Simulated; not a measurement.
# H2S (triplet): inputs that go wrong at distance H1–H2 along a hydrogen transfer = 1.001 Å

1 input is run for H2S (triplet) as typed; the log has to tell whether the result can be used and what must change.

Program: an electronic-structure code, Gaussian basis. Level of theory: the settings change from run to run. These are calculated values, not measurements.

7 further runs of the same task are left out: 6 that didn't finish, 1 set aside as unsound or not needed.

## Step 1: The system

The geometry derives from fragments relaxed apart (PBE0/def2-TZVP) and kept rigid, so it is no stationary point. A hydrogen atom is moved between rigid fragments.

3 atoms, charge 0, spin multiplicity 3.

Atoms are counted from 1 here; the program's logs count them from 0.

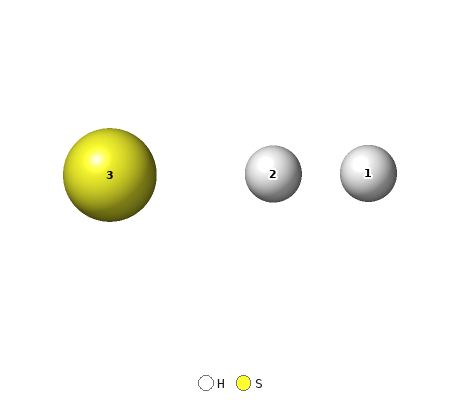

The structure; hydrogen white, sulfur yellow; atoms are numbered from 1 in the order of the file.

Geometry (Å):

```
H     0.00000    0.00000   -1.24133
H     0.00000    0.00000   -0.24033
S     0.00000    0.00000    1.48167
```

## Step 2: Attempt 1

Input file in.yaml:

```yaml
crystal:
  periodic: [false, false, false]
  atoms:
    - {symbol: H, position_ang: [0.000000, 0.000000, -1.241333]}
    - {symbol: H, position_ang: [0.000000, 0.000000, -0.240333]}
    - {symbol: S, position_ang: [0.000000, 0.000000, 1.481667]}
basis:
  gaussian: {orbitals: 6-31G}
magnetization: {spin_polarized: false, initial_magnetization: 2}
hamiltonian: {xc: r2scan}
correlation: {method: sc_nevpt2, electrons: outside_noble_gas, active_space: {window: {electrons: 4, orbitals: 4}}}
scf: {lower_state_search: off}
```

The run is started by

```console
$ dft run in.yaml --threads 1 --pin off --events-out ev --progress --plain --max-ram 2393MiB
```

The program printed:

```text
Error: invalid value for `correlation.active_space`: it starts from restricted Hartree–Fock orbitals; set hamiltonian.xc: hf without magnetization.spin_polarized
```

Wall time 0.03 s (1 thread of Arm Neoverse V1, shared host).

What is wrong: The run was refused. An active space is asked on a functional's orbitals. Fix: start from Hartree-Fock.

## Step 3: Summary

```csv
attempt,level,ended,cause,time
1,"NEVPT2(4,4)/6-31G",refused,an active space is asked on a functional's orbitals,0.03 s
```

1 refused.
